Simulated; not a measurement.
**Geometry relaxation of C$_{4}$H$_{13}$GeN (charge +1) (part 3 of 3)**

Continued. System: C$_{4}$H$_{13}$GeN (GeH2Me(NMeEt)), charge +1, multiplicity 2. Method: UKS B3LYP-D4/def2-SVP. The geometry: B3LYP-D4/def2-SVP start.

Geometry of the input (Å):
```
Ge 0.7140  1.2916  0.2597
H  1.3092  1.0363  1.6767
H  1.8784  1.4978  -0.7346
C  -0.4701  2.8525  0.3373
H  -1.2262  2.7375  1.1284
H  -0.9817  2.9853  -0.6277
H  0.1183  3.7571  0.5551
N  -0.2485  -0.1452  -0.4054
C  -1.5328  -0.4679  0.1817
C  0.4704  -1.2730  -0.9774
C  1.0394  -2.2846  0.0260
H  -2.1580  -1.0212  -0.5453
H  -1.4818  -1.0890  1.1020
H  -2.0822  0.4510  0.4421
H  -0.2109  -1.8012  -1.6741
H  1.2943  -0.8816  -1.5997
H  1.5552  -3.1077  -0.4959
H  1.7661  -1.8064  0.7034
H  0.2467  -2.7312  0.6478
```

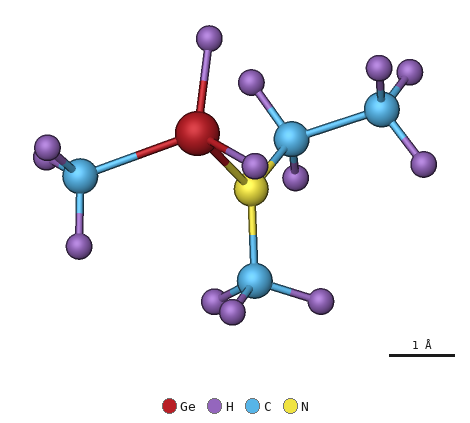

The geometry at step 19 of the log (ball-and-stick view, seen at a tilt).

### Trajectory as extended XYZ, continued
```
19
Properties=species:S:1:pos:R:3:forces:R:3 step=14 energy=-62351.82072
Ge    0.7445    1.3243    0.4666    0.0488   0.0841   0.0249
H     0.9893    0.9691    1.9431   -0.0408  -0.0184  -0.0368
H     2.0075    1.2309   -0.3976   -0.0474  -0.0262  -0.0019
C    -0.4116    2.8598    0.1625   -0.0591  -0.0353  -0.0254
H    -1.2971    2.8250    0.8168    0.0608   0.0066  -0.0556
H    -0.7219    2.9144   -0.8930    0.0194  -0.0054   0.0691
H     0.1651    3.7666    0.4060   -0.0056  -0.0208   0.0028
N    -0.2793   -0.2512   -0.1542    0.0206  -0.0088   0.0117
C    -1.6383   -0.4672    0.2673   -0.0887  -0.0246   0.0509
C     0.3527   -1.2871   -0.9474    0.0325   0.0081  -0.0031
C     1.2161   -2.2119   -0.0566   -0.0262   0.0088   0.0218
H    -2.2912   -0.5874   -0.6239    0.0776   0.0236   0.1302
H    -1.7004   -1.4211    0.8368   -0.0116   0.1335  -0.0893
H    -2.0073    0.3600    0.8936    0.0329  -0.1266  -0.0846
H    -0.4237   -1.8707   -1.4676    0.0281   0.0101   0.0166
H     0.9982   -0.8004   -1.6996   -0.0338  -0.0247   0.0358
H     1.6679   -2.9802   -0.7012   -0.0041   0.0036   0.0040
H     2.0287   -1.6596    0.4411   -0.0416  -0.0135  -0.0285
H     0.6008   -2.7134    0.7072    0.0380   0.0261  -0.0425
19
Properties=species:S:1:pos:R:3:forces:R:3 step=15 energy=-62351.82317
Ge    0.7418    1.3220    0.4877    0.0035   0.0135  -0.0080
H     0.9410    0.9634    1.9707   -0.0044   0.0249  -0.0467
H     2.0096    1.1940   -0.3664   -0.0358   0.0155   0.0432
C    -0.4036    2.8573    0.1390   -0.0508  -0.0221  -0.0222
H    -1.3112    2.8268    0.7637    0.0857  -0.0005  -0.0628
H    -0.6785    2.9079   -0.9272    0.0287  -0.0133   0.0949
H     0.1666    3.7639    0.3980   -0.0151  -0.0117  -0.0008
N    -0.2813   -0.2528   -0.1336   -0.0169  -0.0197  -0.0224
C    -1.6407   -0.4691    0.2860   -0.1093  -0.0674   0.0673
C     0.3453   -1.2802   -0.9421    0.0303  -0.0108   0.0074
C     1.2293   -2.2035   -0.0696   -0.0257   0.0240   0.0164
H    -2.2997   -0.5391   -0.6079    0.0983   0.0208   0.1571
H    -1.7153   -1.4482    0.8117   -0.0073   0.1783  -0.1044
H    -1.9962    0.3350    0.9505    0.0376  -0.1334  -0.1063
H    -0.4350   -1.8672   -1.4525    0.0266   0.0119   0.0129
H     0.9751   -0.7857   -1.7027   -0.0328  -0.0252   0.0418
H     1.6744   -2.9675   -0.7240   -0.0072   0.0053   0.0056
H     2.0474   -1.6468    0.4143   -0.0413  -0.0195  -0.0239
H     0.6312   -2.7102    0.7045    0.0359   0.0294  -0.0491
19
Properties=species:S:1:pos:R:3:forces:R:3 step=16 energy=-62351.82625
Ge    0.7403    1.3222    0.4955   -0.0144   0.0178   0.0129
H     0.9214    0.9765    1.9832   -0.0012   0.0166  -0.0367
H     2.0181    1.1915   -0.3413   -0.0285   0.0016   0.0275
C    -0.3993    2.8556    0.1241   -0.0251  -0.0244  -0.0225
H    -1.3196    2.8224    0.7276    0.0532  -0.0023  -0.0383
H    -0.6501    2.9048   -0.9469    0.0159  -0.0047   0.0613
H     0.1626    3.7632    0.3963   -0.0081  -0.0059  -0.0010
N    -0.2824   -0.2543   -0.1231    0.0038  -0.0142  -0.0295
C    -1.6402   -0.4735    0.2996   -0.0563  -0.0580   0.0564
C     0.3414   -1.2763   -0.9403    0.0195  -0.0188   0.0238
C     1.2308   -2.2031   -0.0781   -0.0204   0.0301  -0.0076
H    -2.3032   -0.5175   -0.5900    0.0548   0.0158   0.0847
H    -1.7196   -1.4622    0.8000   -0.0006   0.1087  -0.0643
H    -1.9883    0.3142    0.9833    0.0196  -0.0638  -0.0595
H    -0.4400   -1.8618   -1.4497    0.0087   0.0048   0.0030
H     0.9664   -0.7777   -1.7006   -0.0146  -0.0077   0.0174
H     1.6741   -2.9621   -0.7392   -0.0055   0.0029   0.0040
H     2.0490   -1.6469    0.4039   -0.0157  -0.0106  -0.0080
H     0.6385   -2.7149    0.6956    0.0147   0.0122  -0.0236
19
Properties=species:S:1:pos:R:3:forces:R:3 step=17 energy=-62351.82959
Ge    0.7310    1.3223    0.5214   -0.0001   0.0054  -0.0084
H     0.8742    1.0076    2.0186   -0.0154   0.0038  -0.0211
H     2.0282    1.1657   -0.2774   -0.0050   0.0121   0.0090
C    -0.3890    2.8528    0.0873   -0.0155  -0.0141  -0.0111
H    -1.3391    2.8172    0.6415    0.0382   0.0010  -0.0259
H    -0.5839    2.8984   -0.9950    0.0117  -0.0014   0.0476
H     0.1557    3.7621    0.3880   -0.0126  -0.0108  -0.0079
N    -0.2847   -0.2568   -0.1009    0.0112  -0.0120   0.0064
C    -1.6368   -0.4852    0.3336   -0.0278  -0.0163   0.0117
C     0.3332   -1.2654   -0.9389    0.0090  -0.0027   0.0226
C     1.2346   -2.1999   -0.1002   -0.0117   0.0192  -0.0206
H    -2.3112   -0.4757   -0.5464    0.0115   0.0068   0.0291
H    -1.7222   -1.4940    0.7823    0.0010   0.0247  -0.0157
H    -1.9686    0.2712    1.0572    0.0124  -0.0185  -0.0204
H    -0.4510   -1.8466   -1.4478   -0.0067   0.0012  -0.0025
H     0.9480   -0.7547   -1.6983   -0.0003   0.0070  -0.0030
H     1.6745   -2.9470   -0.7770   -0.0031   0.0016   0.0044
H     2.0542   -1.6468    0.3812    0.0059  -0.0013   0.0040
H     0.6529   -2.7252    0.6709   -0.0025  -0.0056   0.0021
19
Properties=species:S:1:pos:R:3:forces:R:3 step=18 energy=-62351.83095
Ge    0.7209    1.3246    0.5607   -0.0405   0.0066   0.0359
H     0.7692    1.0513    2.0739    0.0098   0.0211  -0.0570
H     2.0597    1.1458   -0.1641   -0.0373  -0.0009   0.0207
C    -0.3713    2.8445    0.0211   -0.0894   0.0065  -0.0432
H    -1.3696    2.8018    0.4912    0.1549   0.0012  -0.0711
H    -0.4717    2.8818   -1.0778    0.0213   0.0038   0.1650
H     0.1388    3.7597    0.3667   -0.0416  -0.0420  -0.0403
N    -0.2845   -0.2613   -0.0584    0.0337  -0.0055  -0.0140
C    -1.6276   -0.5040    0.3965   -0.0950   0.0014  -0.0082
C     0.3204   -1.2439   -0.9362    0.0009   0.0147   0.0222
C     1.2381   -2.1983   -0.1399   -0.0059  -0.0118  -0.0309
H    -2.3233   -0.4059   -0.4657    0.0560  -0.0158   0.1017
H    -1.7224   -1.5462    0.7613   -0.0023   0.0858  -0.0235
H    -1.9288    0.2014    1.1864    0.0428  -0.0794  -0.0802
H    -0.4717   -1.8126   -1.4473   -0.0070  -0.0008  -0.0006
H     0.9198   -0.7100   -1.6920    0.0009   0.0036  -0.0006
H     1.6698   -2.9241   -0.8455   -0.0085   0.0130   0.0170
H     2.0630   -1.6561    0.3444    0.0115   0.0036   0.0054
H     0.6712   -2.7485    0.6248   -0.0042  -0.0052   0.0017
19
Properties=species:S:1:pos:R:3:forces:R:3 step=19 energy=-62351.83259
Ge    0.7184    1.3253    0.5600   -0.0023   0.0163   0.0024
H     0.7834    1.0557    2.0713   -0.0072   0.0030  -0.0281
H     2.0508    1.1455   -0.1737   -0.0126   0.0022   0.0117
C    -0.3727    2.8464    0.0261   -0.0263  -0.0173  -0.0100
H    -1.3650    2.8052    0.5006    0.0452   0.0006  -0.0211
H    -0.4793    2.8819   -1.0687    0.0084   0.0011   0.0480
H     0.1382    3.7621    0.3644   -0.0091  -0.0135  -0.0118
N    -0.2842   -0.2611   -0.0614    0.0160  -0.0019  -0.0046
C    -1.6280   -0.5045    0.3913   -0.0345  -0.0216   0.0042
C     0.3229   -1.2440   -0.9369    0.0012   0.0136   0.0175
C     1.2363   -2.1999   -0.1371   -0.0062   0.0003  -0.0119
H    -2.3232   -0.4132   -0.4690    0.0212  -0.0048   0.0400
H    -1.7206   -1.5436    0.7618   -0.0028   0.0435  -0.0145
H    -1.9296    0.2016    1.1771    0.0139  -0.0258  -0.0272
H    -0.4682   -1.8118   -1.4507   -0.0048  -0.0003  -0.0007
H     0.9256   -0.7107   -1.6906    0.0016   0.0015   0.0016
H     1.6689   -2.9268   -0.8403   -0.0037   0.0034   0.0032
H     2.0608   -1.6594    0.3500    0.0040   0.0020   0.0021
H     0.6655   -2.7487    0.6259   -0.0022  -0.0023  -0.0009
19
Properties=species:S:1:pos:R:3:forces:R:3 step=20 energy=-62351.83337
Ge    0.7164    1.3289    0.5703   -0.0184  -0.0070  -0.0028
H     0.7586    1.0676    2.0824    0.0009   0.0084  -0.0051
H     2.0562    1.1393   -0.1458   -0.0005   0.0096   0.0070
C    -0.3704    2.8421    0.0093    0.0152  -0.0075   0.0021
H    -1.3695    2.8000    0.4660    0.0030  -0.0041   0.0024
H    -0.4577    2.8706   -1.0860    0.0028   0.0013   0.0019
H     0.1309    3.7615    0.3502   -0.0028   0.0032  -0.0052
N    -0.2819   -0.2595   -0.0507    0.0085  -0.0093  -0.0130
C    -1.6230   -0.5089    0.4072    0.0061  -0.0177   0.0065
C     0.3227   -1.2344   -0.9365   -0.0073   0.0095   0.0160
C     1.2334   -2.2011   -0.1469   -0.0028   0.0023  -0.0084
H    -2.3243   -0.3993   -0.4441   -0.0028   0.0016  -0.0012
H    -1.7161   -1.5531    0.7585   -0.0021   0.0044  -0.0014
H    -1.9160    0.1822    1.2078    0.0009   0.0043   0.0017
H    -0.4701   -1.7951   -1.4556   -0.0044  -0.0010  -0.0025
H     0.9264   -0.6950   -1.6848    0.0050   0.0027  -0.0025
H     1.6643   -2.9216   -0.8574   -0.0015   0.0012  -0.0009
H     2.0589   -1.6675    0.3462    0.0045   0.0016   0.0027
H     0.6611   -2.7567    0.6099   -0.0044  -0.0036   0.0027
19
Properties=species:S:1:pos:R:3:forces:R:3 step=21 energy=-62351.83419
Ge    0.7044    1.3344    0.5981    0.0126   0.0310   0.0108
H     0.6986    1.1157    2.1174   -0.0120  -0.0103  -0.0125
H     2.0706    1.1368   -0.0647   -0.0149  -0.0091  -0.0037
C    -0.3589    2.8371   -0.0338   -0.0078  -0.0166  -0.0181
H    -1.3773    2.7966    0.3789    0.0076  -0.0009  -0.0042
H    -0.3973    2.8477   -1.1328   -0.0018   0.0022   0.0193
H     0.1227    3.7641    0.3142    0.0066  -0.0003  -0.0004
N    -0.2801   -0.2609   -0.0246    0.0074  -0.0097   0.0023
C    -1.6132   -0.5277    0.4483    0.0003   0.0030   0.0142
C     0.3191   -1.2143   -0.9370   -0.0092   0.0117   0.0060
C     1.2267   -2.2054   -0.1741    0.0045  -0.0034   0.0028
H    -2.3305   -0.3733   -0.3836    0.0067  -0.0041   0.0091
H    -1.7054   -1.5864    0.7522   -0.0022   0.0107  -0.0031
H    -1.8871    0.1286    1.2857    0.0064  -0.0148  -0.0237
H    -0.4773   -1.7590   -1.4686    0.0027   0.0072   0.0052
H     0.9233   -0.6581   -1.6726    0.0010  -0.0056   0.0050
H     1.6546   -2.9082   -0.9042   -0.0030   0.0091   0.0042
H     2.0541   -1.6876    0.3334   -0.0064  -0.0058  -0.0063
H     0.6529   -2.7800    0.5679    0.0012   0.0058  -0.0069
19
Properties=species:S:1:pos:R:3:forces:R:3 step=22 energy=-62351.83453
Ge    0.6976    1.3406    0.6159    0.0046   0.0088  -0.0006
H     0.6559    1.1354    2.1366    0.0031   0.0050  -0.0185
H     2.0727    1.1286   -0.0240   -0.0080   0.0025   0.0117
C    -0.3523    2.8343   -0.0596   -0.0131  -0.0088  -0.0109
H    -1.3791    2.7980    0.3331    0.0181   0.0011  -0.0085
H    -0.3683    2.8299   -1.1594    0.0004  -0.0019   0.0298
H     0.1217    3.7665    0.2855    0.0024  -0.0031  -0.0023
N    -0.2769   -0.2600   -0.0067   -0.0154  -0.0109  -0.0056
C    -1.6052   -0.5389    0.4735   -0.0038   0.0032   0.0079
C     0.3192   -1.1988   -0.9359   -0.0053   0.0088   0.0077
C     1.2216   -2.2078   -0.1900    0.0017  -0.0050   0.0009
H    -2.3305   -0.3654   -0.3483    0.0139  -0.0091   0.0183
H    -1.6947   -1.6041    0.7549   -0.0024   0.0200  -0.0047
H    -1.8711    0.0998    1.3273    0.0074  -0.0206  -0.0289
H    -0.4793   -1.7308   -1.4775    0.0053   0.0067   0.0067
H     0.9266   -0.6324   -1.6611   -0.0025  -0.0076   0.0075
H     1.6479   -2.8982   -0.9329   -0.0022   0.0088   0.0065
H     2.0499   -1.7026    0.3287   -0.0082  -0.0059  -0.0078
H     0.6443   -2.7942    0.5400    0.0040   0.0080  -0.0092
19
Properties=species:S:1:pos:R:3:forces:R:3 step=23 energy=-62351.83470
Ge    0.6965    1.3426    0.6190   -0.0098   0.0032   0.0099
H     0.6463    1.1413    2.1392    0.0027   0.0053  -0.0051
H     2.0759    1.1280   -0.0098   -0.0070   0.0023   0.0009
C    -0.3510    2.8337   -0.0652    0.0071  -0.0045  -0.0051
H    -1.3778    2.8019    0.3263    0.0048  -0.0035  -0.0004
H    -0.3658    2.8228   -1.1645   -0.0008   0.0008   0.0084
H     0.1249    3.7667    0.2747    0.0019   0.0012  -0.0020
N    -0.2767   -0.2590   -0.0031   -0.0060  -0.0129  -0.0082
C    -1.6032   -0.5428    0.4791    0.0060   0.0068   0.0020
C     0.3193   -1.1939   -0.9358   -0.0048   0.0029   0.0063
C     1.2191   -2.2084   -0.1941   -0.0018  -0.0001  -0.0008
H    -2.3304   -0.3714   -0.3407    0.0051  -0.0057   0.0053
H    -1.6890   -1.6080    0.7599    0.0001   0.0066  -0.0016
H    -1.8696    0.0939    1.3333    0.0025  -0.0071  -0.0103
H    -0.4794   -1.7219   -1.4808    0.0039   0.0033   0.0033
H     0.9286   -0.6253   -1.6574   -0.0013  -0.0046   0.0037
H     1.6454   -2.8951   -0.9402   -0.0006   0.0049   0.0032
H     2.0473   -1.7072    0.3283   -0.0045  -0.0035  -0.0045
H     0.6398   -2.7978    0.5316    0.0024   0.0045  -0.0052
```

### Key numbers

- outcome: converged
- total energy: −62351.8350 eV
- mean-field energy: −62351.2353 eV
- dispersion energy: −0.5997 eV
- ⟨S²⟩: 0.755
- HOMO (either spin): −12.65 eV
- LUMO (either spin): −8.94 eV
- largest force (length of the vector) at the end: 0.016 eV/Å
- hardware: 4 threads of Arm Neoverse V2, 23 GiB of memory available, shared host
- wall time: 1.9 min (CPU time 7.2 min)
- peak memory: 0.62 GiB
